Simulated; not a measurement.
## Changed inputs in constrained RPA: SrMoO3 (Pm-3m)

What does U in SrMoO3 (Pm-3m) depend on besides the window?

Calculated with an electronic-structure code; constrained RPA on LDA, plane waves, PAW.

### 1. The structure

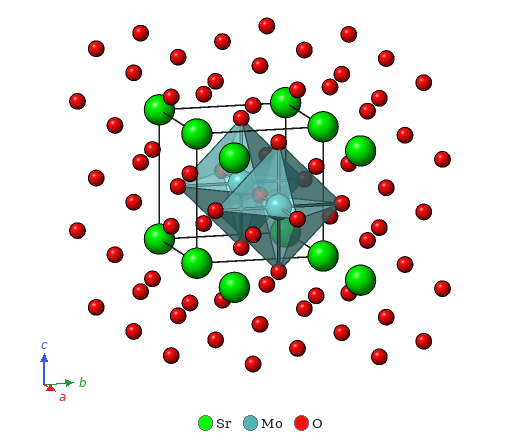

The cell as given, slightly off an axis (strontium green, molybdenum teal, oxygen red). 2×1×1 cells are drawn. Some periodic images of atoms are drawn too.

 The program's search for lower electronic states was switched off, so nothing shows that the state found is the lowest. The default PAW set here is soft_2. Its files were made with PBE.

### 2. Base: Mo t2g, bands v1 to c2, 6×6×6 mesh, medium accuracy

Constrained RPA screens the interaction with every transition except those inside the target bands, which a later many-body model would treat itself.

The input, input.yaml:

```yaml
crystal:
  lattice:
    - [0.0, -3.976, 0.0]
    - [0.0, 0.0, 3.976]
    - [-3.976, 0.0, 0.0]
  atoms:
    - { symbol: Sr, position: [0.0, 0.0, 0.0] }
    - { symbol: Mo, position: [0.5, 0.5, 0.5] }
    - { symbol: O, position: [0.5, 0.5, 0.0] }
    - { symbol: O, position: [0.5, 0.0, 0.5] }
    - { symbol: O, position: [0.0, 0.5, 0.5] }
kpoints:
  mp_grid: { grid: [6, 6, 6] }
hamiltonian:
  xc: lda
scf:
  occupations: { method: gaussian, width: 0.08 }
  n_extra_bands: 19
  max_iter: 150
  lower_state_search: "off"
output:
  crpa:
    kmesh: [6, 6, 6]
    target_bands: [v1, c2]
    projections: [{ species: Mo, l: d, shell: 4, orbitals: [dxz, dyz, dxy] }]
  local_orbitals:
    kmesh: [6, 6, 6]
    orbitals: [{ species: Mo, l: d, shell: 4, orbitals: [dxz, dyz, dxy] }]
    window: { bands: [v1, c2] }
    seedname: lo
```

Command:

```bash
$ dft run input.yaml --threads 16 --pin off --max-ram 27648MiB --backend cpu --events-out ev --progress --plain --runs-dir out
```

Numbers of over 12 decimals in the logs are rounded to 6 here.

Log:

```text
scf.n_extra_bands = 19 over 21 filled bands (N_el = 42.0): the run solves 40 bands
Engine: dft, aarch64-unknown-linux-gnu
Pseudopotentials: kind: paw
Pseudopotential: Sr, paw, valence charge 10, recommended cutoff 420 eV (normal), Sr.paw
Pseudopotential: Mo, paw, valence charge 14, recommended cutoff 420 eV (normal), Mo.paw
Pseudopotential: O, paw, valence charge 6, recommended cutoff 420 eV (normal), O.paw
Functional definition: SPW92
  exchange = slater_x
  correlation = pw_c
Crystal: 5 atoms, lattice volume = 62.855 Å³
Basis set: ecut = 420 eV, 1237 PW (Γ)
Bands: 40, of which v1, the nominal top of the filled ones, is band 21 counted from 1 (20 counted from 0)
Symmetry: 48 space group operations
Space group: Pm-3m (ITA 221), of the structure as read, at distance tolerance 4.0e-5 Å
k-points: 20 of 216
Non-local potential: Sr, projectors of the file, l = 0: 3, l = 1: 2, l = 2: 2
Non-local potential: Mo, projectors of the file, l = 0: 3, l = 1: 2, l = 2: 2, l = 3: 1
Non-local potential: O, projectors of the file, l = 0: 2, l = 1: 2, l = 2: 1
PAW form: soft (Blöchl's): semilocal exchange-correlation on the pseudo side does not see the compensation charge
PAW frozen core: Sr, regenerated for the run's functional, and the local potential with it (the file was generated under x = pbe(κ = 0.804, μ = 0.219515), c = pbe(β = 0.066725))
PAW frozen core: Mo, regenerated for the run's functional, and the local potential with it (the file was generated under x = pbe(κ = 0.804, μ = 0.219515), c = pbe(β = 0.066725))
PAW frozen core: O, regenerated for the run's functional, and the local potential with it (the file was generated under x = pbe(κ = 0.804, μ = 0.219515), c = pbe(β = 0.066725))
PAW one-centre angular grid: Sr, 110 points (default); XC on 64 Gauss nodes
PAW one-centre angular grid: Mo, 590 points (default); XC on 64 Gauss nodes
PAW one-centre angular grid: O, 110 points (default); XC on 64 Gauss nodes
Initial density: superposition of atomic densities (neutral atoms: chi_scale 0, normalization atom), corrected by the library's trained network
Initial wavefunctions: pseudopotential atomic-orbital guess
Functional: x = slater, c = lda
SCF iter   1: F=—  HF=-9958.131426 eV  |F-HF|=—  |Δ(HF+E_count)|=         —  Δρ=1.54e-2  dr2=1.28e-1  ethr=1.77e-3  ⟨swp⟩=8.0  Hψ=4170  notcnv=0  defer=144
preconditioner: auto → Kerker (q_TF=auto, 2.551 Å⁻¹)  [metal: Δε(μ)=0.043 eV  Ē_g=18.705 eV  σ=0.080 eV  W_gap=0.28  n_scr=18 (ndim 8)  ℏωp=26.5 eV  f_vac=0.002  D(μ)=5.29/eV (n_scr^D=80)]
SCF iter   2: F=—  HF=-9958.108361 eV  |F-HF|=—  |Δ(HF+E_count)|=   2.31e-2  Δρ=8.16e-3  dr2=4.24e-2  ethr=3.05e-4  ⟨swp⟩=1.6  Hψ=985  notcnv=0  defer=185
[...]
SCF 1 converged in 7 iterations: F = -9958.097106 eV  dr2 = 1.48e-8
[...]
NSCF: frozen V_eff on 23 k-points
NSCF: frozen V_eff on 20 k-points
[...]
cRPA screening: q 1/216
cRPA screening: q 2/216
cRPA screening: q 8/216 (q-point 3)
cRPA screening: q 14/216 (q-point 4)
cRPA screening: q 17/216 (q-point 8)
cRPA screening: q 29/216 (q-point 9)
cRPA screening: q 53/216 (q-point 10)
cRPA screening: q 65/216 (q-point 15)
cRPA screening: q 77/216 (q-point 16)
cRPA screening: q 89/216 (q-point 22)
[...]
cRPA screening: q 190/216 (q-point 87)
cRPA screening: q 198/216 (q-point 88)
cRPA screening: q 210/216 (q-point 94)
cRPA screening: q 216/216 (q-point 130)
SCF converged after 7 iterations
Free energy (F): -9958.097106 eV
Harris-Foulkes:  -9958.097106 eV  (|F-HF|=4.20e-9)
Internal energy: -9958.081959 eV  (E = F + TS)
E sigma→0 (E₀):  -9958.089532 eV
Entropy (-TS):   -0.015147 eV (-3.029 meV/atom)
Fermi energy:    13.628875 eV
--- Per-component energies (eV) ---
  E_band       = -183.557703
  E_kinetic    = 1209.306441
  E_local      = -2663.775447  (includes V_loc(G=0)·N_el)
  E_nonlocal   = 501.838875
  E_hartree    = 869.859480
  E_xc         = -571.912088
  E_vxc        = -670.727303  (∫ρ·V_xc dr)
  E_paw        = -6127.031087  (= ΣΔE_a)
  E_vpaw       = -299.925383  (= ΣTr[D̂ρ^β])
  E_aug_tail   = 0.007559  (compensation charges beyond the density's cutoff)
  E_ewald      = -3177.433408
  E_core_change = 1.057716  (= ΣΔE_core)
  E_smearing   = -0.015147  (= −TS)
  E_closure    = -0.000000  (closes the sum)
  Σ components = -9958.097106   (vs F -9958.097106, Δ=0.00e0)
--- Band table (eV; the first three rows and the last of 20) ---
  k-point 0: bands = [... 17 lower, 9.5897, 9.5897, 9.5897, 11.4880, 11.4880, 11.4880, 15.2609, 15.2609, ... 15 higher]
  k-point 1: bands = [... 17 lower, 8.7946, 9.4552, 9.4552, 11.5363, 12.2876, 12.2876, 15.2663, 15.8603, ... 15 higher]
  k-point 2: bands = [... 17 lower, 8.3741, 9.3439, 9.3439, 11.6373, 13.5665, 13.5665, 15.2732, 16.7441, ... 15 higher]
  k-point 19: bands = [... 17 lower, 10.1050, 10.1050, 10.1050, 15.2626, 15.2626, 15.2626, 16.8677, 16.8677, ... 15 higher]
--- cRPA (band scheme, projected local orbitals): target bands 21..23 (1-based), 3 Wannier function(s), 6×6×6 mesh, 46 bands' worth read of 51 solved, ecut_chi 136.0 eV, v(q+G=0) probe_charge, pair densities all_electron ---
  bands read: the sum over 46 bands ends inside a degenerate multiplet in 10 slots, whose members it reads at an even weight; the widest, k=0: bands 45 to 47 (counted from 1) at 2/3 each
  χ-basis size per q: N_G = 208..251
  window electrons = 2.0000, filled by tetrahedron_uncorrected; constrained ε̄⁻¹(q = 0, 0) head = 0.206918; min gauge Gram eig = 0.5937
  Kanamori averages over each shell's own Wannier functions (sites counted from 0, functions from 1):
    Site 1, 4D, 3 of 5 d orbitals (Wannier functions 1, 2, 3; wannier90's mr 2, 3, 5):
      screened: U = 3.0082 eV, U' = 2.4036 eV, J = 0.2897 eV
      screened, to within: U = 3.7e-3 eV, U' = 3.7e-3 eV, J = 4.4e-4 eV
      bare: V = 11.5539 eV, V' = 10.6537 eV, J = 0.4033 eV
  Hermiticity witness max|P − P†| over intra, direct and exchange elements: 7.11e-15 eV (screened), 2.60e-20 eV (bare)
  Reality witness max|Im| over intra, direct and exchange elements: 7.53e-19 eV (screened), 2.92e-19 eV (bare)
```

The job ended after 67 s (16 threads of Arm Neoverse N1, shared host; peak memory 0.99 GiB).

In the SCF lines HF is the Harris–Foulkes energy and dr2 the Hartree energy of the density residual, in eV; the loop may stop once dr2 is under the threshold and the program's other checks hold. Hψ counts applications of the Hamiltonian.

This step gave:

```
U                                                 : 3.008 eV
U prime (inter-orbital)                           : 2.404 eV
J                                                 : 0.2897 eV
bare V                                            : 11.55 eV
bare J                                            : 0.4033 eV
stated bound on U                                 : 0.003608 eV
U over bare V                                     : 0.2604
electrons in the window                           : 2.000
head of the constrained inverse dielectric matrix : 0.2069
least eigenvalue of the projection's overlap      : 0.5937
target functions                                  : 3
bands in the sums                                 : 46
r.m.s. miss of the model bands                    : 0.003815 eV
width of the target bands                         : 3.775 eV
weight of the projected orbitals in the window    : 0.7203
```

On the Mo t2g shell, screening brings the on-site interaction from 11.6 eV down to U = 3.01 eV.

### 3. Changed: 4×4×4 mesh

input.yaml, the sections that differ from step 2:

```yaml
output:
  crpa:
    kmesh: [4, 4, 4]
    target_bands: [v1, c2]
    projections: [{ species: Mo, l: d, shell: 4, orbitals: [dxz, dyz, dxy] }]
# crystal, kpoints, hamiltonian, scf: as in step 2
```

Log:

```text
[...]
Crystal: 5 atoms, lattice volume = 62.855 Å³
Basis set: ecut = 420 eV, 1237 PW (Γ)
Bands: 40, of which v1, the nominal top of the filled ones, is band 21 counted from 1 (20 counted from 0)
Symmetry: 48 space group operations
[...]
k-points: 20 of 216
[...]
SCF iter   1: F=—  HF=-9958.131426 eV  |F-HF|=—  |Δ(HF+E_count)|=         —  Δρ=1.54e-2  dr2=1.28e-1  ethr=1.77e-3  ⟨swp⟩=8.0  Hψ=4170  notcnv=0  defer=144
[...]
SCF iter   7: F=-9958.097106 eV  HF=-9958.097106 eV  |F-HF|=4.20e-9  |Δ(HF+E_count)|=   2.95e-7  Δρ=5.88e-6  dr2=1.48e-8  ethr=2.38e-10  ⟨swp⟩=10.2  Hψ=4412  notcnv=0
SCF 1 converged in 7 iterations: F = -9958.097106 eV  dr2 = 1.48e-8
[...]
NSCF: frozen V_eff on 10 k-points
[...]
cRPA screening: q 1/64
cRPA screening: q 2/64
cRPA screening: q 8/64 (q-point 3)
cRPA screening: q 11/64 (q-point 6)
cRPA screening: q 23/64 (q-point 7)
cRPA screening: q 35/64 (q-point 11)
cRPA screening: q 38/64 (q-point 22)
cRPA screening: q 46/64 (q-point 23)
cRPA screening: q 58/64 (q-point 27)
cRPA screening: q 64/64 (q-point 43)
SCF converged after 7 iterations
Free energy (F): -9958.097106 eV
[...]
Internal energy: -9958.081959 eV  (E = F + TS)
E sigma→0 (E₀):  -9958.089532 eV
Entropy (-TS):   -0.015147 eV (-3.029 meV/atom)
Fermi energy:    13.628875 eV
[...]
--- Band table (eV; the first three rows and the last of 20) ---
  k-point 0: bands = [... 17 lower, 9.5897, 9.5897, 9.5897, 11.4880, 11.4880, 11.4880, 15.2609, 15.2609, ... 15 higher]
  k-point 1: bands = [... 17 lower, 8.7946, 9.4552, 9.4552, 11.5363, 12.2876, 12.2876, 15.2663, 15.8603, ... 15 higher]
  k-point 2: bands = [... 17 lower, 8.3741, 9.3439, 9.3439, 11.6373, 13.5665, 13.5665, 15.2732, 16.7441, ... 15 higher]
  k-point 19: bands = [... 17 lower, 10.1050, 10.1050, 10.1050, 15.2626, 15.2626, 15.2626, 16.8677, 16.8677, ... 15 higher]
[...]
χ-basis size per q: N_G = 208..251
[...]
Site 1, 4D, 3 of 5 d orbitals (Wannier functions 1, 2, 3; wannier90's mr 2, 3, 5):
      screened: U = 2.9794 eV, U' = 2.3720 eV, J = 0.2910 eV
      screened, to within: U = 3.6e-3 eV, U' = 3.6e-3 eV, J = 4.5e-4 eV
      bare: V = 11.6230 eV, V' = 10.7189 eV, J = 0.4053 eV
[...]
```

Wall time 14 s (16 threads); peak memory 0.79 GiB.

This step gave:

* U: 2.979 eV
* U prime (inter-orbital): 2.372 eV
* J: 0.2910 eV
* bare V: 11.62 eV
* bare J: 0.4053 eV
* stated bound on U: 0.003562 eV
* U over bare V: 0.2563
* electrons in the window: 2.000
* head of the constrained inverse dielectric matrix: 0.1934
* least eigenvalue of the projection's overlap: 0.5937
* target functions: 3
* bands in the sums: 46
* width of the target bands: 3.775 eV
* weight of the projected orbitals in the window: 0.7203

On the Mo t2g shell, screening brings the on-site interaction from 11.6 eV down to U = 2.98 eV.

### 4. Changed: 8×8×8 mesh

input.yaml, as its differences from that of step 3:

```diff
@@ -22,3 +22,3 @@
   crpa:
-    kmesh: [4, 4, 4]
+    kmesh: [8, 8, 8]
     target_bands: [v1, c2]
```

Log:

```text
[...]
Crystal: 5 atoms, lattice volume = 62.855 Å³
Basis set: ecut = 420 eV, 1237 PW (Γ)
Bands: 40, of which v1, the nominal top of the filled ones, is band 21 counted from 1 (20 counted from 0)
Symmetry: 48 space group operations
[...]
k-points: 20 of 216
[...]
k-point 19: bands = [... 17 lower, 10.1050, 10.1050, 10.1050, 15.2626, 15.2626, 15.2626, 16.8677, 16.8677, ... 15 higher]
[...]
χ-basis size per q: N_G = 208..251
[...]
Site 1, 4D, 3 of 5 d orbitals (Wannier functions 1, 2, 3; wannier90's mr 2, 3, 5):
      screened: U = 3.0141 eV, U' = 2.4096 eV, J = 0.2897 eV
      screened, to within: U = 3.7e-3 eV, U' = 3.7e-3 eV, J = 4.4e-4 eV
      bare: V = 11.5431 eV, V' = 10.6433 eV, J = 0.4031 eV
[...]
[key lines of the parts left out:]
SCF converged after 7 iterations
Free energy (F): -9958.097106 eV
Fermi energy:    13.628875 eV
```

Run time: 4.6 min. Hardware: 16 threads; peak memory 1.4 GiB.

This step gave:

```
U                                                 : 3.014 eV
U prime (inter-orbital)                           : 2.410 eV
J                                                 : 0.2897 eV
bare V                                            : 11.54 eV
bare J                                            : 0.4031 eV
stated bound on U                                 : 0.003621 eV
U over bare V                                     : 0.2611
electrons in the window                           : 2.000
head of the constrained inverse dielectric matrix : 0.2084
least eigenvalue of the projection's overlap      : 0.5937
target functions                                  : 3
bands in the sums                                 : 46
width of the target bands                         : 3.775 eV
weight of the projected orbitals in the window    : 0.7203
```

On the Mo t2g shell, screening brings the on-site interaction from 11.5 eV down to U = 3.01 eV.

### 5. Changed: sums over states on smooth products

input.yaml, as its differences from that of step 4:

```diff
@@ -22,4 +22,8 @@
   crpa:
-    kmesh: [8, 8, 8]
+    kmesh: [6, 6, 6]
     target_bands: [v1, c2]
     projections: [{ species: Mo, l: d, shell: 4, orbitals: [dxz, dyz, dxy] }]
+    accuracy: sum_over_states
+    pair_densities: pseudo
+    n_empty_bands: 42
+    ecut_chi: 136
```

Log:

```text
[...]
Crystal: 5 atoms, lattice volume = 62.855 Å³
Basis set: ecut = 420 eV, 1237 PW (Γ)
Bands: 40, of which v1, the nominal top of the filled ones, is band 21 counted from 1 (20 counted from 0)
Symmetry: 48 space group operations
[...]
k-points: 20 of 216
[...]
χ-basis size per q: N_G = 208..251
[...]
U and J over all bands: no bound (output.crpa.accuracy: sum_over_states); those below are of the sums over the bands read on the sphere of ecut_chi alone
[...]
Site 1, 4D, 3 of 5 d orbitals (Wannier functions 1, 2, 3; wannier90's mr 2, 3, 5):
      screened: U = 3.1192 eV, U' = 2.4182 eV, J = 0.3350 eV
      bare: V = 11.5539 eV, V' = 10.6537 eV, J = 0.4033 eV
[...]
[key lines of the parts left out:]
SCF converged after 7 iterations
Free energy (F): -9958.097106 eV
Fermi energy:    13.628875 eV
```

Elapsed: 13 s, on 16 threads; peak memory 0.76 GiB.

This variant gives U = 3.12 eV against 3.01 eV. It is a finite sum over empty states with no bound on its error and stays out of the table below.

### 6. Changed: accuracy low

input.yaml, as its differences from that of step 5:

```diff
@@ -25,5 +25,2 @@
     projections: [{ species: Mo, l: d, shell: 4, orbitals: [dxz, dyz, dxy] }]
-    accuracy: sum_over_states
-    pair_densities: pseudo
-    n_empty_bands: 42
-    ecut_chi: 136
+    accuracy: low
```

Log:

```text
[...]
Crystal: 5 atoms, lattice volume = 62.855 Å³
Basis set: ecut = 420 eV, 1237 PW (Γ)
Bands: 40, of which v1, the nominal top of the filled ones, is band 21 counted from 1 (20 counted from 0)
Symmetry: 48 space group operations
[...]
k-points: 20 of 216
[...]
k-point 19: bands = [... 17 lower, 10.1050, 10.1050, 10.1050, 15.2626, 15.2626, 15.2626, 16.8677, 16.8677, ... 15 higher]
[...]
χ-basis size per q: N_G = 208..251
[...]
Site 1, 4D, 3 of 5 d orbitals (Wannier functions 1, 2, 3; wannier90's mr 2, 3, 5):
      screened: U = 2.9986 eV, U' = 2.3961 eV, J = 0.2887 eV
      screened, to within: U = 4.7e-2 eV, U' = 4.7e-2 eV, J = 5.3e-3 eV
      bare: V = 11.5539 eV, V' = 10.6537 eV, J = 0.4033 eV
[...]
[key lines of the parts left out:]
SCF converged after 7 iterations
Free energy (F): -9958.097106 eV
Fermi energy:    13.628875 eV
```

Wall time 35 s (16 threads); peak memory 0.94 GiB; 7.6 min of CPU time.

Numbers from this step:

```
U                                                 : 2.999 eV
U prime (inter-orbital)                           : 2.396 eV
J                                                 : 0.2887 eV
bare V                                            : 11.55 eV
bare J                                            : 0.4033 eV
stated bound on U                                 : 0.04676 eV
U over bare V                                     : 0.2595
electrons in the window                           : 2.000
head of the constrained inverse dielectric matrix : 0.2068
least eigenvalue of the projection's overlap      : 0.5937
target functions                                  : 3
bands in the sums                                 : 46
width of the target bands                         : 3.775 eV
weight of the projected orbitals in the window    : 0.7203
```

On the Mo t2g shell, screening brings the on-site interaction from 11.6 eV down to U = 3.00 eV.

[end of part 1 of 2]

[Paths, hosts, dates, memory and timing lines, banners, echoed tables and standing remarks are left out of the program output.]

[Logs are printed without paths, hosts, clocks, repeated set-up lines and the standing remarks that a program may print on its own settings, such as how far it seeks lower states.]

[Runs of the session that timed out or met a known fault of the program may be left out.]

[Hosts, paths, dates, database ids (printed as entryN), source tags and the programs' standing remarks are cut or masked in the printed files.]
